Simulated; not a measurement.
**Run report: WH7ClO, nudged elastic band**

WH7ClO, computed with RKS PBE/def2-SVP.

One setting was made poor on purpose. It belongs to a series of runs on one base structure; here: band between the two ends.

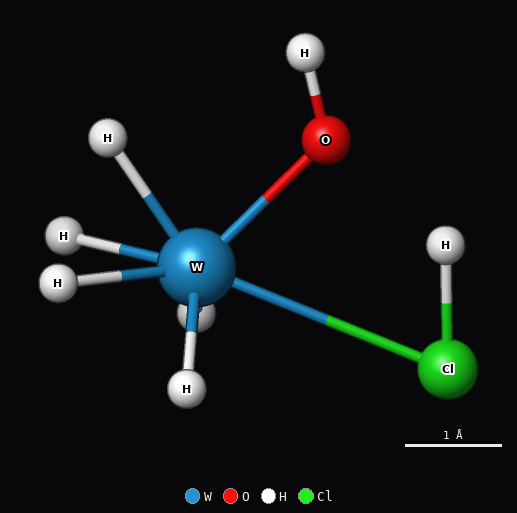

Fig. 1: The starting structure (ball-and-stick view, seen at a tilt). Sticks mark near contacts. Bond lengths as drawn: Cl–H 1.35 Å, Cl–W 2.84 Å, H–O 0.97 Å, H–W 1.68 to 1.71 Å and O–W 1.95 Å.

The input
```yaml
crystal:
  periodic: [false, false, false]
  atoms:
    - { symbol: W, position_ang: [0.233096, 0.120679, 0.164346] }
    - { symbol: O, position_ang: [-0.379937, 0.623195, 1.944789] }
    - { symbol: H, position_ang: [-1.321378, 0.656068, 2.189542] }
    - { symbol: H, position_ang: [0.961968, 1.401836, -0.705259] }
    - { symbol: H, position_ang: [-0.515856, 0.617116, -1.26144] }
    - { symbol: H, position_ang: [-1.43341, 0.007949, 0.010041] }
    - { symbol: H, position_ang: [1.074101, -1.369073, 0.120276] }
    - { symbol: H, position_ang: [-0.447816, -1.127061, -0.740567] }
    - { symbol: Cl, position_ang: [2.405305, 0.730519, 1.894399] }
    - { symbol: H, position_ang: [1.201427, 0.856572, 2.485373] }
basis:
  gaussian: { orbitals: def2-SVP }
hamiltonian:
  xc: pbe
neb:
  order_check: false
  images: 1
  f_tol: 0.05
  max_iterations: 60
  climbing: false
  final_atoms:
    - { symbol: W, position_ang: [0.60374366, 0.30953081, 0.03925718] }
    - { symbol: O, position_ang: [-0.64672505, 0.49573991, 2.02839245] }
    - { symbol: H, position_ang: [-1.23501428, 1.273133, 2.01210674] }
    - { symbol: H, position_ang: [1.53893258, 0.02428479, 1.44715198] }
    - { symbol: H, position_ang: [-0.73051203, 1.37565159, -0.10628284] }
    - { symbol: H, position_ang: [-0.85054675, -0.49903042, -0.23749221] }
    - { symbol: H, position_ang: [0.42562786, -1.25835643, 0.63523932] }
    - { symbol: H, position_ang: [0.61924367, -0.94085433, -1.07123177] }
    - { symbol: Cl, position_ang: [2.12374282, 1.14738807, -1.45524759] }
    - { symbol: H, position_ang: [-0.07099248, 0.59031301, 2.80960674] }
  initial_path:
    images:
      - { positions_ang: [[0.233096, 0.120679, 0.164346], [-0.379937, 0.623195, 1.944789], [-1.321378, 0.656068, 2.189542], [0.961968, 1.401836, -0.705259], [-0.515856, 0.617116, -1.26144], [-1.43341, 0.007949, 0.010041], [1.074101, -1.369073, 0.120276], [-0.447816, -1.127061, -0.740567], [2.405305, 0.730519, 1.894399], [1.201427, 0.856572, 2.485373]] }
      - { positions_ang: [[0.05447916, -0.14509878, 0.06741361], [-0.14559384, 0.4126878, 2.27941382], [-1.08051677, 0.20079354, 2.59727], [1.76789875, -0.10508762, 0.21230117], [0.0511218, 1.52261851, -0.35342814], [-1.65894043, -0.18510993, -0.07747395], [0.05783652, -1.81281606, 0.48825535], [0.20475233, -0.56404764, -1.5940014], [1.73781552, 1.88824559, 0.58504284], [0.78864695, 1.30561459, 1.8967067]] }
      - { positions_ang: [[0.60374366, 0.30953081, 0.03925718], [-0.64672505, 0.49573991, 2.02839245], [-1.23501428, 1.273133, 2.01210674], [1.53893258, 0.02428479, 1.44715198], [-0.73051203, 1.37565159, -0.10628284], [-0.85054675, -0.49903042, -0.23749221], [0.42562786, -1.25835643, 0.63523932], [0.61924367, -0.94085433, -1.07123177], [2.12374282, 1.14738807, -1.45524759], [-0.07099248, 0.59031301, 2.80960674]] }
```

Run as:
```bash
dft run input.yaml --threads 2 --pin off --max-ram 3072MiB --backend cpu --events-out ev --progress --plain --runs-dir out
```

What the program printed
```
Engine: dft, aarch64-unknown-linux-gnu
Functional definition: PBE
  parameter kappa = 0.804
  parameter beta = 0.06672455060314922
  exchange = pbe_x(kappa = kappa, mu = beta*pi^2/3)
  correlation = pbe_c(beta = beta)
1051 factors; their error is unknown
mean field evaluation 1: about -16491.1380 eV, gradient 5.2e1 eV
mean field evaluation 2: about -16448.6342 eV, gradient 1.5e2 eV
mean field evaluation 4: about -16495.9462 eV, gradient 1.5e1 eV
mean field evaluation 8: about -16496.5218 eV, gradient 1.6e-1 eV
mean field evaluation 16: about -16496.4740 eV, gradient 3.6e-4 eV
mean field -16496.47404336 eV, -606.2342393817 hartree, gradient 4.7e-5 eV, S^2 0.000000; 0 other end points of the search recorded, 0 dependent functions left out
the calculation of the forces begins
reference -16496.47410121 eV, -606.2342415078 hartree; 23, 23 occupied and 76, 76 virtual orbitals, 1051 factors
1051 factors; their error is unknown
mean field evaluation 32: about -16496.9767 eV, gradient 1.0e-1 eV
mean field -16496.97673424 eV, -606.2527129309 hartree, gradient 1.2e-5 eV, S^2 0.000000; 0 other end points of the search recorded, 0 dependent functions left out
[... from here on the field's lines of each further geometry are left out, up to the last ...]
NEB iter   1: max|band force component| = 5.857e0 eV/Å  barrier→ = 7.0967 eV  barrier← = 7.5994 eV  Δτ_max = 0.2000 Å  (317 SCF iters)
NEB iter   2: max|band force component| = 4.028e0 eV/Å  barrier→ = 4.7169 eV  barrier← = 5.2196 eV  Δτ_max = 0.1924 Å  (42 SCF iters)
NEB iter   3: max|band force component| = 1.757e0 eV/Å  barrier→ = 3.1253 eV  barrier← = 3.6280 eV  Δτ_max = 0.1946 Å  (38 SCF iters)
NEB iter   4: max|band force component| = 1.451e0 eV/Å  barrier→ = 1.5882 eV  barrier← = 2.0908 eV  Δτ_max = 0.1996 Å  (36 SCF iters)
NEB iter   5: max|band force component| = 1.071e0 eV/Å  barrier→ = 0.8124 eV  barrier← = 1.3151 eV  Δτ_max = 0.2000 Å  (35 SCF iters)
NEB iter   6: max|band force component| = 9.502e-1 eV/Å  barrier→ = 0.3078 eV  barrier← = 0.8104 eV  Δτ_max = 0.2000 Å  (35 SCF iters)
NEB iter   7: max|band force component| = 1.967e0 eV/Å  barrier→ = 0.3045 eV  barrier← = 0.8072 eV  Δτ_max = 0.0920 Å  (35 SCF iters)
NEB iter   8: max|band force component| = 9.877e-1 eV/Å  barrier→ = 0.0000 eV  barrier← = 0.5027 eV  Δτ_max = 0.1813 Å  (35 SCF iters)
NEB iter   9: max|band force component| = 2.045e0 eV/Å  barrier→ = 0.0000 eV  barrier← = 0.5027 eV  Δτ_max = 0.0979 Å  (37 SCF iters)
NEB iter  10: max|band force component| = 3.929e-1 eV/Å  barrier→ = 0.0000 eV  barrier← = 0.5027 eV  Δτ_max = 0.1491 Å  (36 SCF iters)
NEB iter  11: max|band force component| = 8.826e-1 eV/Å  barrier→ = 0.0000 eV  barrier← = 0.5027 eV  Δτ_max = 0.0762 Å  (36 SCF iters)
NEB iter  12: max|band force component| = 3.230e-1 eV/Å  barrier→ = 0.0000 eV  barrier← = 0.5027 eV  Δτ_max = 0.1482 Å  (30 SCF iters)
NEB iter  13: max|band force component| = 1.009e0 eV/Å  barrier→ = 0.0000 eV  barrier← = 0.5027 eV  Δτ_max = 0.0747 Å  (35 SCF iters)
NEB iter  14: max|band force component| = 1.883e-1 eV/Å  barrier→ = 0.0000 eV  barrier← = 0.5027 eV  Δτ_max = 0.0496 Å  (31 SCF iters)
NEB iter  15: max|band force component| = 8.639e-2 eV/Å  barrier→ = 0.0000 eV  barrier← = 0.5027 eV  Δτ_max = 0.0711 Å  (31 SCF iters)
NEB iter  16: max|band force component| = 1.093e-1 eV/Å  barrier→ = 0.0000 eV  barrier← = 0.5027 eV  Δτ_max = 0.0164 Å  (31 SCF iters)
the calculation of the forces begins
reference -16496.87655035 eV, -606.2490312408 hartree; 23, 23 occupied and 76, 76 virtual orbitals, 1051 factors
1051 factors; their error is unknown
mean field -16496.87648733 eV, -606.2490289249 hartree, gradient 1.5e-5 eV, S^2 0.000000; 1 other end points of the search recorded, 0 dependent functions left out
the calculation of the forces begins
reference -16496.87655035 eV, -606.2490312408 hartree; 23, 23 occupied and 76, 76 virtual orbitals, 1051 factors
NEB iter  17: max|band force component| = 4.921e-2 eV/Å  barrier→ = 0.0000 eV  barrier← = 0.5027 eV  Δτ_max = 0.0000 Å  (62 SCF iters)
```

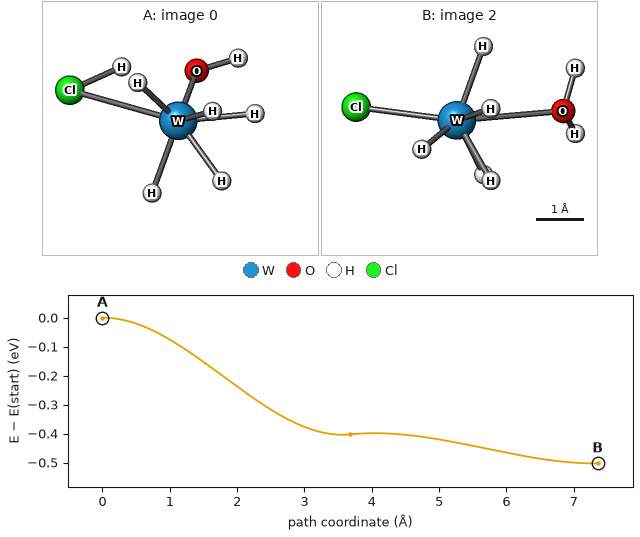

Fig. 2: Images of the last band (counted from 0; ball-and-stick, seen at a tilt) above the energy along the path; the line is a cubic interpolation that uses the forces. No image lies above both ends; the end is 0.503 eV below the start. The path is 7.36 Å long. The band converged in 17 iterations.

```
Total energy: -16496.47410121 eV, -606.2342415078 hartree
Atom 0 at     0.233096     0.120679     0.164346 Å, force    -0.000224     0.004154     0.002197 eV/Å
Atom 1 at    -0.379937     0.623195     1.944789 Å, force     0.011835     0.001134    -0.005472 eV/Å
Atom 2 at    -1.321378     0.656068     2.189542 Å, force    -0.014991    -0.000614    -0.005795 eV/Å
Atom 3 at     0.961968     1.401836    -0.705259 Å, force     0.000589     0.000725     0.000895 eV/Å
Atom 4 at    -0.515856     0.617116    -1.261440 Å, force    -0.004724    -0.000595     0.002310 eV/Å
Atom 5 at    -1.433410     0.007949     0.010041 Å, force    -0.000723    -0.001418    -0.000150 eV/Å
Atom 6 at     1.074101    -1.369073     0.120276 Å, force     0.000958    -0.000707     0.000985 eV/Å
Atom 7 at    -0.447816    -1.127061    -0.740567 Å, force    -0.001435    -0.001535    -0.000602 eV/Å
Atom 8 at     2.405305     0.730519     1.894399 Å, force    -0.000811     0.000293     0.000653 eV/Å
Atom 9 at     1.201427     0.856572     2.485373 Å, force     0.009528    -0.001437     0.004979 eV/Å
Dipole moment:    -0.141585     0.138876     0.484531 e Å
this run last wrote the band of iteration 17 to [file]
```

The last band as extended XYZ (Å, eV, eV/Å)
```
10
Properties=species:S:1:pos:R:3:forces:R:3 image=0 energy=-16496.47404
W     0.2331    0.1207    0.1643   -0.0002   0.0042   0.0022
O    -0.3799    0.6232    1.9448    0.0118   0.0011  -0.0055
H    -1.3214    0.6561    2.1895   -0.0150  -0.0006  -0.0058
H     0.9620    1.4018   -0.7053    0.0006   0.0007   0.0009
H    -0.5159    0.6171   -1.2614   -0.0047  -0.0006   0.0023
H    -1.4334    0.0079    0.0100   -0.0007  -0.0014  -0.0001
H     1.0741   -1.3691    0.1203    0.0010  -0.0007   0.0010
H    -0.4478   -1.1271   -0.7406   -0.0014  -0.0015  -0.0006
Cl    2.4053    0.7305    1.8944   -0.0008   0.0003   0.0007
H     1.2014    0.8566    2.4854    0.0095  -0.0014   0.0050
10
Properties=species:S:1:pos:R:3:forces:R:3 image=1 energy=-16496.87649
W     0.5452    0.3162    0.1358    0.0464  -0.0081   0.0384
O    -0.0539    0.3792    2.2254    0.0281  -0.0381  -0.0318
H    -0.9491    0.0546    2.4392   -0.0227   0.0170   0.0053
H     1.6121   -0.8807   -0.4085   -0.0064   0.0334   0.0036
H    -0.2777    1.1542   -1.0779   -0.0152  -0.0302  -0.0180
H    -1.1038   -0.0559    0.0597   -0.0097  -0.0018  -0.0141
H     0.0603   -1.2739    0.5087    0.0022   0.0091  -0.0067
H     0.0109   -0.6455   -1.1525   -0.0221   0.0085   0.0014
Cl    1.8776    2.1792    0.7967   -0.0038  -0.0148   0.0104
H     0.0558    1.2905    2.5748    0.0033   0.0251   0.0115
10
Properties=species:S:1:pos:R:3:forces:R:3 image=2 energy=-16496.97673
W     0.6037    0.3095    0.0393    0.0142   0.0137  -0.0072
O    -0.6467    0.4957    2.0284   -0.0018  -0.0097  -0.0069
H    -1.2350    1.2731    2.0121   -0.0044   0.0070   0.0000
H     1.5389    0.0243    1.4472    0.0036  -0.0049  -0.0024
H    -0.7305    1.3757   -0.1063   -0.0032  -0.0021  -0.0062
H    -0.8505   -0.4990   -0.2375   -0.0143  -0.0054  -0.0004
H     0.4256   -1.2584    0.6352   -0.0022  -0.0131   0.0082
H     0.6192   -0.9409   -1.0712   -0.0047   0.0061   0.0122
Cl    2.1237    1.1474   -1.4552    0.0073   0.0080  -0.0030
H    -0.0710    0.5903    2.8096    0.0055   0.0005   0.0056
```

Summary

```json
{"quantity": "outcome", "value": "converged"}
{"quantity": "highest image above the start", "value": "0.000 eV"}
{"quantity": "highest image above the end", "value": "0.503 eV"}
{"quantity": "hardware", "value": "2 threads of Arm Neoverse V1, 24 GiB of memory available, shared host"}
{"quantity": "wall time", "value": "46 s (CPU time 89 s)"}
{"quantity": "peak memory", "value": "0.19 GiB"}
```

Remarks

A deliberately poor setting: few images. Whether the highest image is a saddle point, and of what order, was not checked.
